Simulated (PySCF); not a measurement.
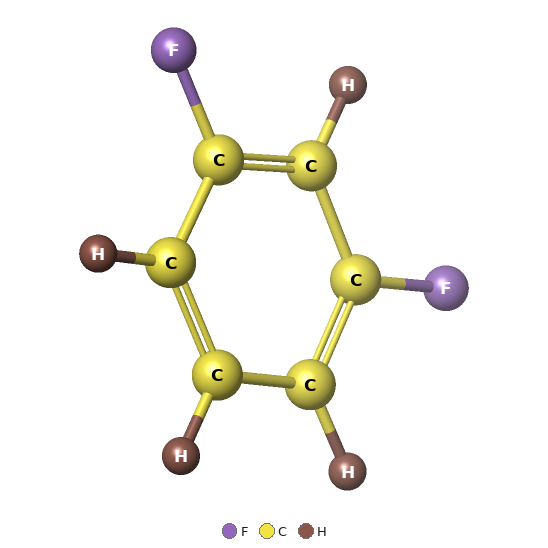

A ball-and-stick model of a molecule. Double and triple bonds are drawn as two and three sticks.

The computed structure is the end point of a GFN2-xTB optimisation. No frequency run is at hand to confirm it as a minimum.

**Count the atoms of each element.**

C₆H₄F₂, 12 atoms: 6 carbon, 4 hydrogen and 2 fluorine.

**How many bonds of each kind are drawn?**

6 C–C, 4 C–H, 2 C–F.

**Does it have rings?**

Independent rings (smallest set): 1 of 6 members, 1 of them aromatic.

More results for the same structure follow; atom numbers are the same in all pictures, views and colours differ.

**Geometry**

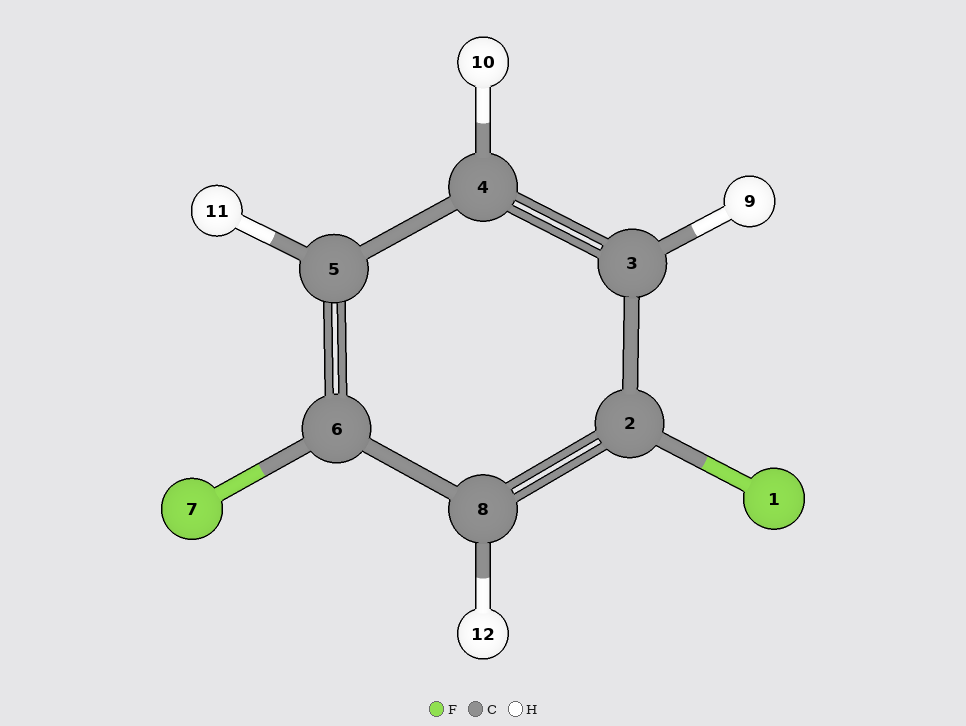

Atoms carry their numbers in the input. No frequency run is at hand to confirm it as a minimum.

Give the bond lengths.

```csv
bond,length (Å),order
F1–C2,1.345,single
C2–C3,1.384,aromatic
C2–C8,1.383,aromatic
C3–C4,1.384,aromatic
C3–H9,1.078,single
C4–C5,1.384,aromatic
C4–H10,1.079,single
C5–C6,1.384,aromatic
C5–H11,1.078,single
C6–F7,1.345,single
C6–C8,1.383,aromatic
C8–H12,1.077,single
```

**Dipole moment**

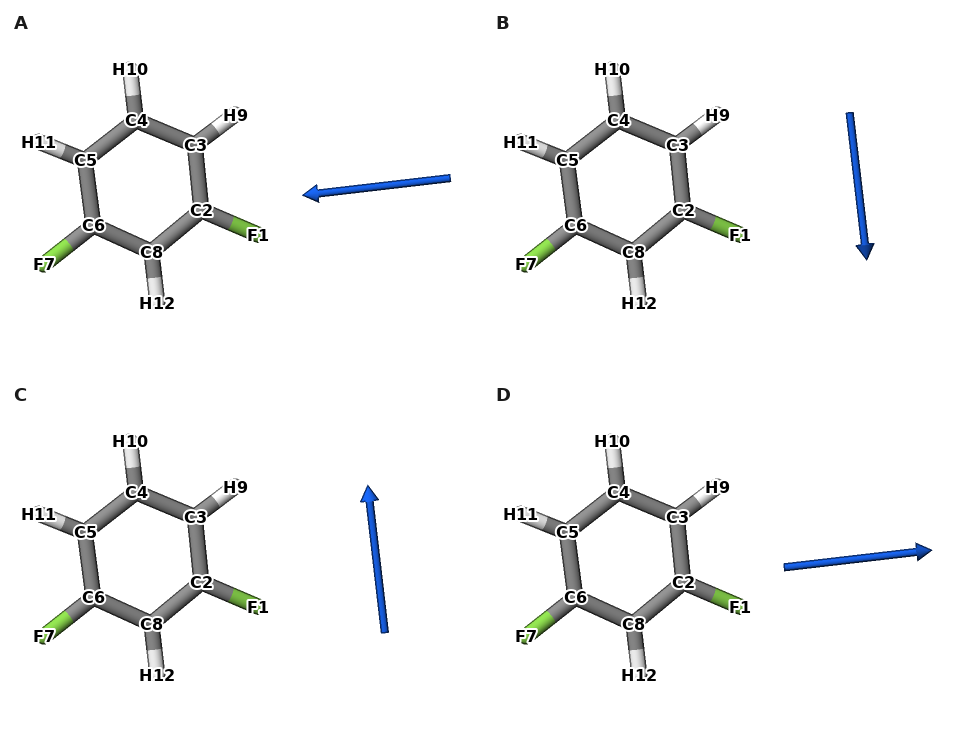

The same molecule four times, each with an arrow. No frequency run is at hand to confirm it as a minimum. Method: PBE0/pcSseg-1, gas phase (PySCF 2.14.0).

**Which arrow points along the dipole moment, from the negative to the positive end?**

C. The dipole moment is 1.53 D; it points from the side of H12 to the side of H10 (the outermost atoms at the two ends).

**Ring current**

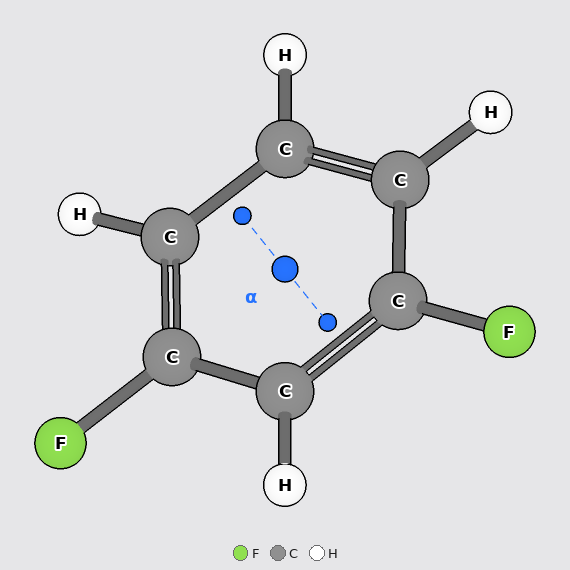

The small points mark where nucleus-independent chemical shifts (NICS) were computed: at the centre of each lettered ring and 1 Å above and below it. No frequency run is at hand to confirm it as a minimum. Method: GIAO PBE0/pcSseg-1 NMR shielding, non-relativistic, gas phase (PySCF 2.14.0).

Give NICS(0), NICS(1) and the out-of-plane component NICS(1)zz for each ring (means of the two sides).

```json
{"ring": "α", "members": "C6", "NICS(0)": "−11.8", "NICS(1)": "−11.4", "NICS(1)zz": "−27.5"}
```

Values in ppm.

**What do the values say about the ring currents?**

Ring α: diatropic, as in an aromatic ring. NICS is one index among several.

**NMR shielding**

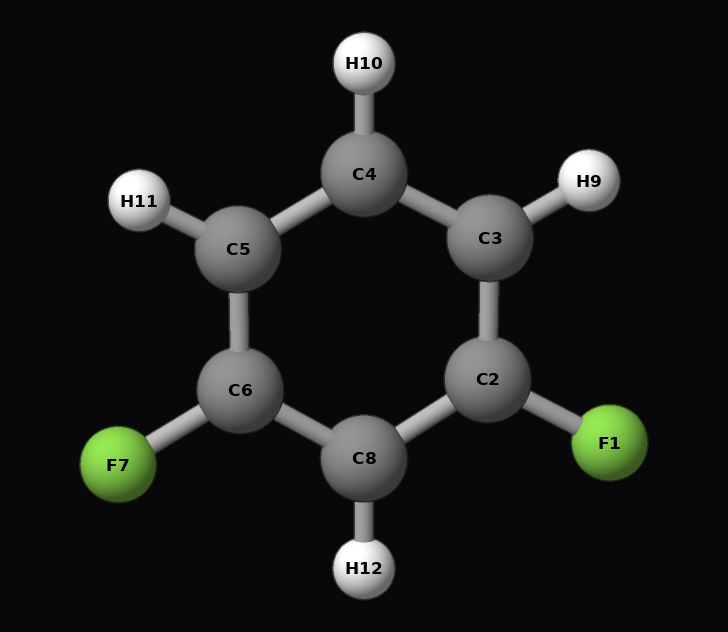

No frequency run is at hand to confirm it as a minimum. Properties computed with GIAO PBE0/pcSseg-1 NMR shielding, non-relativistic, gas phase (PySCF 2.14.0). Principal shieldings σ11 ≤ σ22 ≤ σ33, span Ω = σ33 − σ11, skew κ = 3(σiso − σ22)/Ω.

Give the shielding tensors of the F atoms.

| atom | σ11 | σ22 | σ33 | σiso | Ω | κ |
| --- | --- | --- | --- | --- | --- | --- |
| F1, F7 | 200.5 | 292.1 | 352.7 | 281.8 | 152.2 | −0.20 |

Shieldings and span in ppm.

The PBE0/pcSseg-1 NMR shielding run behind this (12 atoms in its input) needed 21 s of wall time on one thread (processor not recorded).
